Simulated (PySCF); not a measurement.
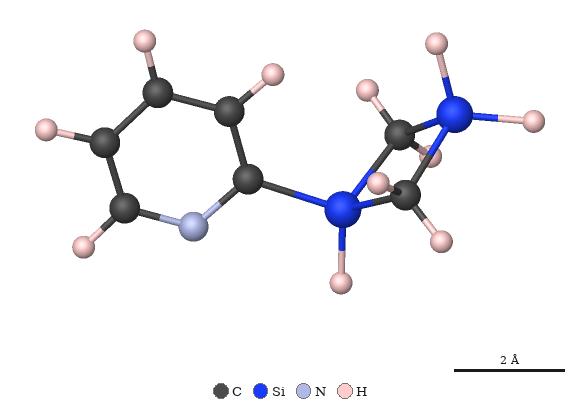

Starting structure of C$_{7}$H$_{11}$NSi$_{2}$. Style: ball-and-stick. Shown at a tilt.

The start comes from GFN2-xTB. Its atoms were then displaced at random by about 0.01 Å.

Theory: PySCF, PBE0-D3(BJ)/def2-SVP geometry optimisation, gas phase.

```xyz
21

C    -3.4420    0.1679    0.1085
C    -2.5357    0.9522   -0.5834
C    -1.2085    0.6540   -0.4367
C    -0.7794   -0.3933    0.4002
Si    0.9913   -0.8832    0.6626
C     2.0890    0.6607    1.0574
Si    2.9170    0.6005   -0.6752
C     1.9650   -1.0232   -0.9963
N    -1.7170   -1.1174    1.0758
C    -2.9977   -0.8368    0.9197
H    -4.5291    0.3880    0.0272
H    -2.8407    1.7692   -1.2157
H    -0.4563    1.2353   -0.9532
H     1.0501   -2.0061    1.6023
H     2.7910    0.4744    1.8710
H     1.5595    1.5858    1.3097
H     4.3684    0.4934   -0.6834
H     2.4965    1.7165   -1.5427
H     1.3353   -1.0596   -1.8869
H     2.5696   -1.8950   -1.0304
H    -3.6977   -1.4609    1.4564
```

**What does the optimiser find from here?**

After 27 geometry steps the energy has fallen by 7.31 kcal/mol. H21 moves most after the best rigid fit: 1.80 Å. Largest moves by element: H 1.80 Å, C 1.03 Å, N 0.85 Å, Si 0.52 Å. Among the contacts that change: Si7–H17 1.455 → 1.497 Å, C8–H20 1.061 → 1.103 Å, C4–Si5 1.856 → 1.890 Å, C1–C10 1.366 → 1.397 Å. Among the angles between lasting bonds that change: Si5–C8–Si7 92.6° → 87.1°, Si5–C6–Si7 92.0° → 86.9°, C6–Si5–C8 87.0° → 90.9°. Among other motions, torsion angles change about C4–Si5 by about 65°. The run took 12 min on 1 thread of Arm Neoverse V2, on a shared host.

Step by step:

```csv
step,"E − E(0), kcal/mol"
0,0.00
1,-5.61
2,-6.09
3,-5.98
4,-6.21
5,-6.20
6,-6.23
7,-6.24
8,-6.25
9,-6.27
10,-6.29
11,-6.32
12,-6.36
13,-6.41
14,-6.44
15,-6.46
16,-6.60
17,-6.69
18,-6.76
19,-6.85
20,-6.95
21,-6.98
22,-7.09
23,-7.20
24,-7.26
25,-7.29
26,-7.31
27,-7.31
```

Final geometry:

```xyz
21

C    -3.3742    0.1467   -0.1761
C    -2.5862    1.2706    0.0475
C    -1.2462    1.0891    0.3860
C    -0.7374   -0.2109    0.4878
Si    1.0555   -0.6401    0.9045
C     2.1971    0.8796    0.7895
Si    2.6240    0.2966   -0.9739
C     1.8964   -1.4227   -0.6082
N    -1.5068   -1.2912    0.2688
C    -2.7824   -1.1125   -0.0518
H    -4.4292    0.2364   -0.4440
H    -3.0082    2.2751   -0.0410
H    -0.5973    1.9492    0.5668
H     1.0994   -1.4181    2.1810
H     3.0699    0.7746    1.4559
H     1.7784    1.8856    0.9363
H     4.0760    0.3329   -1.3366
H     1.8498    1.0398   -2.0158
H     1.2398   -1.9028   -1.3470
H     2.6860   -2.1369   -0.3208
H    -3.3757   -2.0189   -0.2219
```

The end point in the same view:

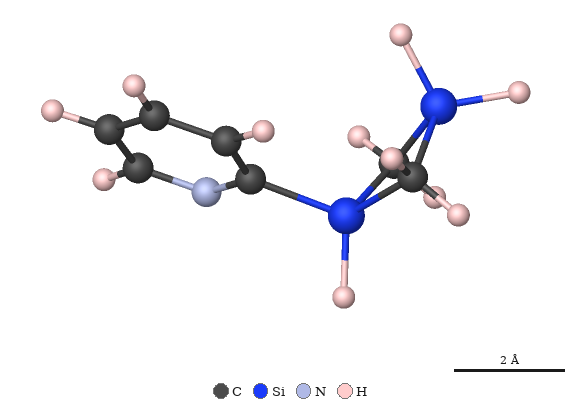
